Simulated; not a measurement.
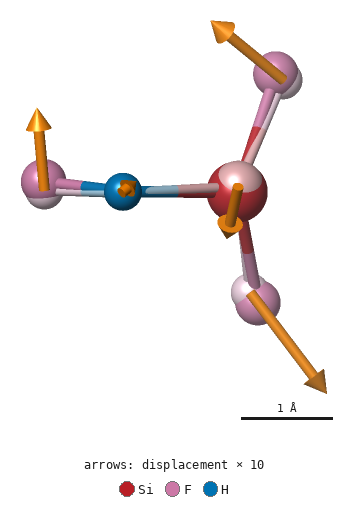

A constrained relaxation of SiHF$_{3}$. The starting structure is drawn faded, the final one solid; orange arrows show the displacements, 10 times their true length. The two geometries are superimposed by the best rigid fit.

A ball-and-stick model, seen at a tilt.

The reaction that was planned forms Si1–H4, Si1–F5 and breaks H4–F5 (atoms numbered from 1 in input order).

These are results of an electronic-structure code, RKS PBE0-D4/def2-SVP, not measurements.

Input
```yaml
crystal:
  periodic: [false, false, false]
  atoms:
    - {symbol: Si, position_ang: [0.215800, -0.525800, 0.209400]}
    - {symbol: F, position_ang: [1.496700, -0.533100, -0.743500]}
    - {symbol: F, position_ang: [-0.824000, -1.019700, -0.889600]}
    - {symbol: H, position_ang: [-0.310100, 0.619600, 1.127100]}
    - {symbol: F, position_ang: [-0.578400, 1.459000, 0.296600]}
basis:
  gaussian: {orbitals: def2-SVP}
hamiltonian: {xc: pbe0, dispersion: d4}
relax: {f_tol: 0.08, max_steps: 120, escape_saddle: false, constraints: [{distance: [0, 3]}, {distance: [0, 4]}, {distance: [3, 4]}]}
```

**Atoms of which element are displaced furthest, and by how much?**

Fluorine: up to 0.14 Å, against 0.08 Å for silicon.

**What happened in the run?**

The optimiser took 5 steps. The atom that moves furthest after the best rigid fit is F3 (0.14 Å). By element the largest moves are F 0.14 Å, Si 0.08 Å, H 0.02 Å. Among the contacts that change: Si1–F3 1.592 → 1.609 Å, Si1–F2 1.596 → 1.610 Å. Among the angles between lasting bonds that change: F2–Si1–F3 96.4° → 104.0°, F2–Si1–H4 128.7° → 121.6°, F3–Si1–H4 114.5° → 119.4°.

Time and hardware: the PBE0-D4/def2-SVP run behind this (5 atoms in its input) took 4.5 s of wall time on 2 threads (processor not recorded). The program was a development build.
